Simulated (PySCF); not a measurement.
| atom | x (Å) | y (Å) | z (Å) |
| --- | --- | --- | --- |
| C | -2.3943 | -0.0720 | 0.5774 |
| C | -1.1467 | 0.5846 | 0.0010 |
| C | 0.1024 | -0.2534 | 0.2577 |
| O | 1.2200 | 0.3870 | -0.2839 |
| Si | 2.7721 | -0.0672 | -0.2891 |
| H | -2.2975 | -0.2014 | 1.6531 |
| H | -2.5535 | -1.0502 | 0.1291 |
| H | -3.2697 | 0.5424 | 0.3828 |
| H | -0.9998 | 1.5699 | 0.4472 |
| H | -1.2571 | 0.7218 | -1.0764 |
| H | 0.2454 | -0.3938 | 1.3372 |
| H | -0.0117 | -1.2467 | -0.1963 |
| H | 3.2928 | -0.2156 | 1.0749 |
| H | 2.9536 | -1.3555 | -0.9679 |
| H | 3.3394 | 1.0581 | -1.0111 |

Geometry: GFN2-xTB.

Theory: PySCF 2.14.0, PBE0/pcSseg-1, SCF density, gas phase, non-relativistic.

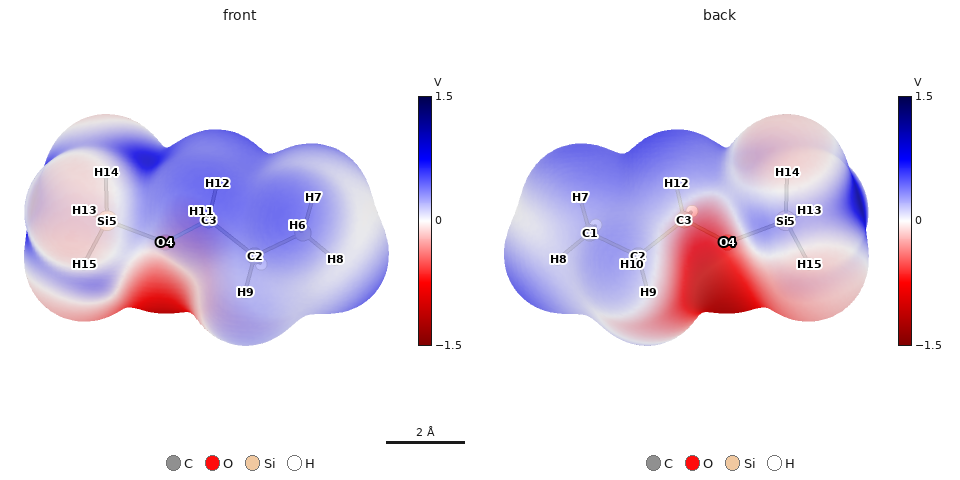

C₃H₁₀OSi. The electrostatic potential painted on the density surface at 0.001 e/bohr³, seen from the front and from behind; red is negative and blue positive.

Question: Where is the surface potential most negative and most positive?

Answer: The most negative region (about −1.2 V) lies over O4, the most positive (about +1.0 V) over Si5. O4 is a likely acceptor of a hydrogen bond.

Timing: the PBE0/pcSseg-1 NMR shielding run behind this (15 atoms in its input) needed 14 s on one thread of Arm Neoverse V2, with a peak memory of 0.69 GiB. The host was shared with other jobs.
